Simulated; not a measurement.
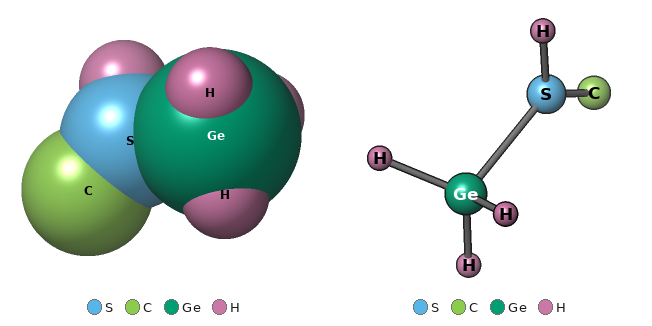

The same structure drawn twice, from different directions.

The geometry was computed by an optimisation with PBE0-D4/def2-TZVP. No frequency run is at hand to confirm it as a minimum.

Give the formula.

Answer. CH₄GeS, 7 atoms: 1 carbon, 4 hydrogen, 1 germanium and 1 sulfur.

Count the bonded pairs by element.

Answer. 3 Ge–H, 1 C–S, 1 S–H, 1 Ge–S. Sticks follow a distance rule.

More results for the same structure follow; atom numbers are the same in all pictures, views and colours differ.

### Dipole moment

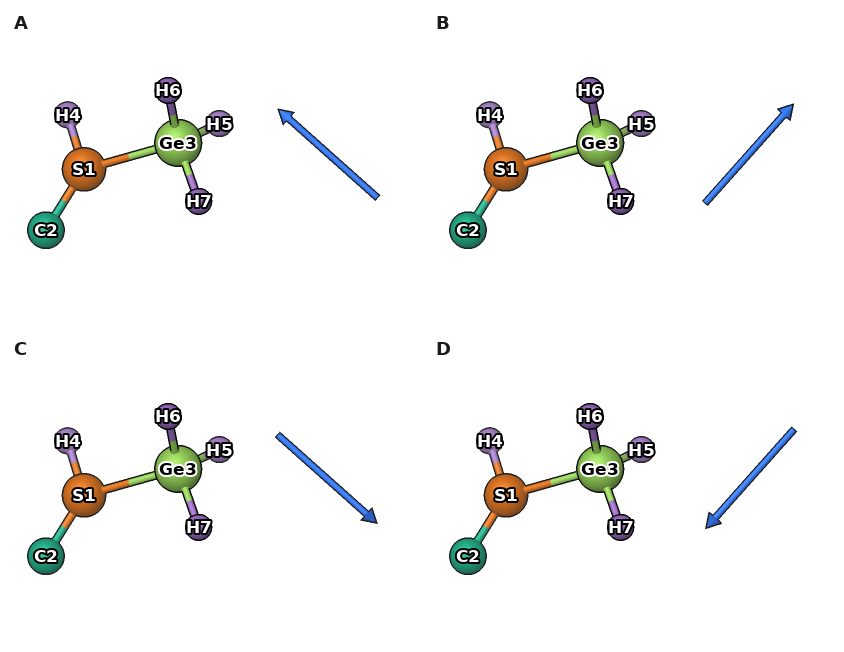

The same molecule four times, each with an arrow. No frequency run is at hand to confirm it as a minimum. Level of theory: RKS PBE0-D4/def2-TZVP.

Which arrow points along the dipole moment, from the negative to the positive end?

Answer. B. The dipole moment is 4.88 D; it points from the side of C2 to the side of H5, H6 (the outermost atoms at the two ends).

### Charges

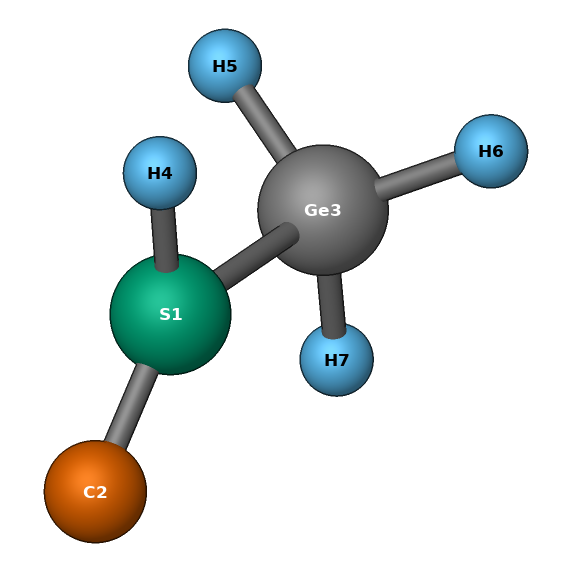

The questions are on Mulliken charges. No frequency run is at hand to confirm it as a minimum. Method: RKS PBE0-D4/def2-TZVP.

List the Mulliken charges.

```json
{"atom": "S1", "value (e)": "−0.03"}
{"atom": "C2", "value (e)": "−0.31"}
{"atom": "Ge3", "value (e)": "0.09"}
{"atom": "H4", "value (e)": "0.11"}
{"atom": "H5", "value (e)": "0.04"}
{"atom": "H6", "value (e)": "0.04"}
{"atom": "H7", "value (e)": "0.06"}
```

### Electronic properties

No frequency run is at hand to confirm it as a minimum. Level of theory: RKS PBE0-D4/def2-TZVPP.

Predict the main results.

- HOMO energy (Kohn–Sham orbital): −5.60 eV
- LUMO energy (Kohn–Sham orbital): −1.88 eV
- HOMO–LUMO gap: 3.72 eV
- dispersion correction: −11.8 kJ/mol

Mulliken values depend strongly on the basis set and can even reverse the polarity of a bond.

Wall time of the runs with 7 atoms in the input: PBE0-D4/def2-TZVPP, 3 s; PBE0-D4/def2-TZVP, 22 s. They ran on 2 threads of Arm Neoverse V1. Launch command: `dft run in.yaml --threads 2 --pin off --events-out ev --progress --plain --max-ram 4352MiB`. This isn't a like-for-like benchmark. The hosts were shared, and the program was a development build.
